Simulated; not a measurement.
# BCl2 (SMILES Cl[B]Cl): ROHF/cc-pwCVTZ (sfX2C, density fitting with def2-universal-jkfit, accuracy low)

Aim: the vertical electron affinity of BCl2 at ROHF/cc-pwCVTZ (sfX2C, density fitting with def2-universal-jkfit, accuracy low), from 2 runs. 

The calculation is run with an electronic-structure code.

**1. The structure to begin with**

BCl2: 3 atoms, total charge 0, spin state doublet. SMILES: `Cl[B]Cl`. The coordinates come from a PBE0-D4/def2-TZVP relaxation.

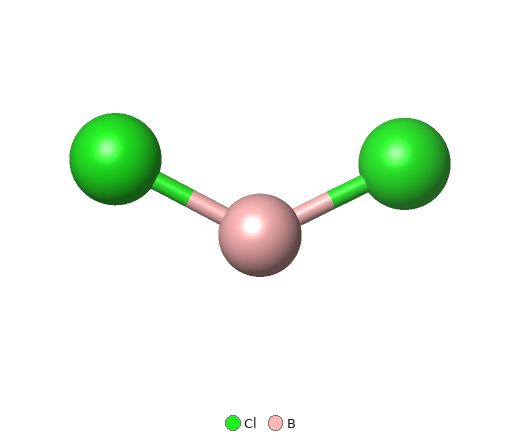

The structure, seen from a chosen angle (chlorine green, boron pink).

**2. Energy and gradient at ROHF/cc-pwCVTZ (sfX2C, density fitting with def2-universal-jkfit, accuracy low)**

molecule.yaml reads:

```yaml
basis:
  gaussian:
    orbitals: cc-pwCVTZ.json
    fitting: {mean_field: def2-universal-jkfit}
crystal:
  periodic: [false, false, false]
  atoms:
    - {symbol: Cl, position_ang: [0.371500, -1.525600, 0.030000]}
    - {symbol: B, position_ang: [-0.463900, -0.050300, -0.256900]}
    - {symbol: Cl, position_ang: [0.081500, 1.511100, 0.213700]}
output: {forces: true, orbitals: {seedname: orbitals}}
hamiltonian:
  xc: hf
  pseudopotentials: {relativity: scalar}
magnetization:
  spin_polarized: false
  initial_magnetization: 1
accuracy: low
total_charge: 0
```

The basis set cc-pwCVTZ is read from a file made from the Basis Set Exchange's data (not shown).

Run with:

```sh
$ dft run molecule.yaml --threads 1 --pin off --max-ram 2610MiB --events-out events.jsonl --progress --plain --runs-dir runs
```

The log of the run:

```text
Warning: RAYON_NUM_THREADS=1 ignored (pool sized by the plan → 1); use --threads N
Functional definition: HF
  name "HF"
  exchange = exact_x
  correlation = 0
331 factors; integrals over basis functions are off by at most 7.0e0 eV
mean field evaluation 1: about -25749.0174 eV, gradient 1.4e1 eV
mean field evaluation 2: about -25750.0438 eV, gradient 7.9e0 eV
mean field evaluation 4: about -25750.3296 eV, gradient 6.2e-1 eV
mean field evaluation 8: about -25682.2104 eV, gradient 2.3e2 eV
mean field -25750.33299046 eV, -946.3072831967 hartree, gradient 1.4e-5 eV, S^2 0.750000; 0 other end points of the search recorded, 0 dependent functions left out
the calculation of the forces begins
reference -25750.33299046 eV, -946.3072831967 hartree; 20, 19 occupied and 141, 142 virtual orbitals, 331 factors
Total energy: -25750.33299046 eV, -946.3072831967 hartree
Relativity: scalar
Atom 0 at     0.371500    -1.525600     0.030000 Å, force     0.158938    -0.250225     0.058001 eV/Å
Atom 1 at    -0.463900    -0.050300    -0.256900 Å, force    -0.268100    -0.015640    -0.146957 eV/Å
Atom 2 at     0.081500     1.511100     0.213700 Å, force     0.109162     0.265865     0.088956 eV/Å
Dipole moment:    -0.006303    -0.000453    -0.003465 e Å
```

It took 1.6 s on 1 thread of Arm Neoverse V2, shared host.

**3. The singlet anion at the same level**

molecule.yaml reads:

```yaml
crystal:
  periodic: [false, false, false]
  atoms:
    - {symbol: Cl, position_ang: [0.371500, -1.525600, 0.030000]}
    - {symbol: B, position_ang: [-0.463900, -0.050300, -0.256900]}
    - {symbol: Cl, position_ang: [0.081500, 1.511100, 0.213700]}
basis:
  gaussian:
    orbitals: cc-pwCVTZ.json
    fitting: {mean_field: def2-universal-jkfit}
accuracy: low
magnetization:
  spin_polarized: false
  initial_magnetization: 0
total_charge: -1
output: {forces: true, orbitals: {seedname: orbitals}}
hamiltonian:
  xc: hf
  pseudopotentials: {relativity: scalar}
```

The basis set cc-pwCVTZ is read from a file made from the Basis Set Exchange's data (not shown).

Run with:

```sh
$ dft run molecule.yaml --threads 1 --pin off --max-ram 2610MiB --events-out events.jsonl --progress --plain --runs-dir runs
```

The log of the run:

```text
Warning: RAYON_NUM_THREADS=1 ignored (pool sized by the plan → 1); use --threads N
[... 4 set-up lines as earlier in the session ...]
331 factors; integrals over basis functions are off by at most 7.0e0 eV
mean field evaluation 1: about -25748.3948 eV, gradient 1.7e1 eV
mean field evaluation 2: about -25749.2575 eV, gradient 7.8e0 eV
mean field evaluation 4: about -25749.4592 eV, gradient 1.0e0 eV
mean field evaluation 8: about -25749.4738 eV, gradient 2.5e-5 eV
mean field -25749.47378311 eV, -946.2757079093 hartree, gradient 2.5e-5 eV, S^2 0.000000; 0 other end points of the search recorded, 0 dependent functions left out
the calculation of the forces begins
reference -25749.47378311 eV, -946.2757079093 hartree; 20, 20 occupied and 141, 141 virtual orbitals, 331 factors
Total energy: -25749.47378311 eV, -946.2757079093 hartree
Relativity: scalar
Atom 0 at     0.371500    -1.525600     0.030000 Å, force     2.303718    -1.691445     1.057883 eV/Å
Atom 1 at    -0.463900    -0.050300    -0.256900 Å, force    -4.258601    -0.264390    -2.336117 eV/Å
Atom 2 at     0.081500     1.511100     0.213700 Å, force     1.954883     1.955835     1.278234 eV/Å
Dipole moment:     0.714749     0.044487     0.392099 e Å
```

It took 1.1 s on 1 thread of Arm Neoverse V2, shared host.

**4. Results**

At ROHF/cc-pwCVTZ (sfX2C, density fitting with def2-universal-jkfit, accuracy low):

| quantity | value |
| --- | --- |
| doublet BCl2: total energy | -946.30728 Eh |
| doublet BCl2: dipole moment | 0.03 D |
| doublet BCl2: ⟨S²⟩ | 0.750 |
| doublet BCl2: largest force on an atom | 0.306 eV/Å |
| singlet anion: total energy | -946.27571 Eh |
| singlet anion: HOMO energy | -0.45 eV |
| singlet anion: LUMO energy | 8.41 eV |
| singlet anion: HOMO–LUMO gap | 8.87 eV |
| singlet anion: largest force on an atom | 4.864 eV/Å |
| vertical electron affinity (to the singlet anion) | -0.859 eV |

What this shows: The anion lies 0.86 eV (19.8 kcal/mol) above the neutral: the electron isn't bound at this level, and such a value depends on the basis. Without diffuse functions anions come out too high. Hartree–Fock misses the correlation that binds many anions. The largest force (doublet BCl2) is 0.31 eV/Å: the shape isn't a stationary point for this species at this level. The accuracy setting (doublet BCl2) is loose, so the last digits carry no meaning. The accuracy setting (singlet anion) is loose, so the last digits carry no meaning.
